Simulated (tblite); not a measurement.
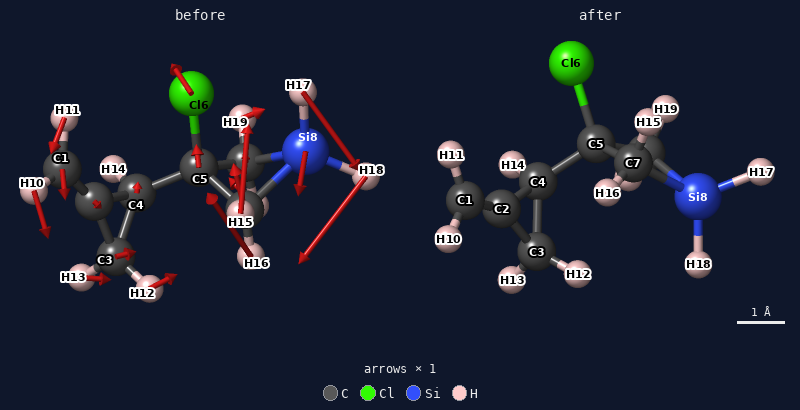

The structure of C7H11ClSi before (left) and after (right) a relaxation, at one scale. The red arrows give the displacements, at their true length.

Style: ball-and-stick. Shown at a tilt.

Computed with GFN2-xTB geometry optimisation, gas phase in tblite 0.8.0. 

**Summarise the run.**

After 163 geometry steps the energy has fallen by 34.7 kcal/mol. The largest move after the best rigid fit is that of an H atom, 2.39 Å. By element the largest moves are H 2.39 Å, C 1.14 Å, Cl 1.08 Å, Si 0.99 Å. Among the contacts that change: Cl–Si 2.802 → 3.945 Å, C–Si 1.866 → 1.911 Å, C–C 1.346 → 1.307 Å, C–H 1.120 → 1.081 Å. Among the angles between lasting bonds that change: C–C–C 87.6° → 100.2°, Si–C–H 109.6° → 119.6°, H–C–H 117.3° → 107.6°. Among other motions, torsion angles change about C–C by about 60°, C–C by about 60°, C–Si by about 50°.

Time and hardware: the GFN2-xTB geometry optimisation behind this (20 atoms in its input) took 2.9 s (wall time) on one thread of Arm Neoverse N1, with a peak memory of 0.18 GiB. The host was shared, so the time is rough.
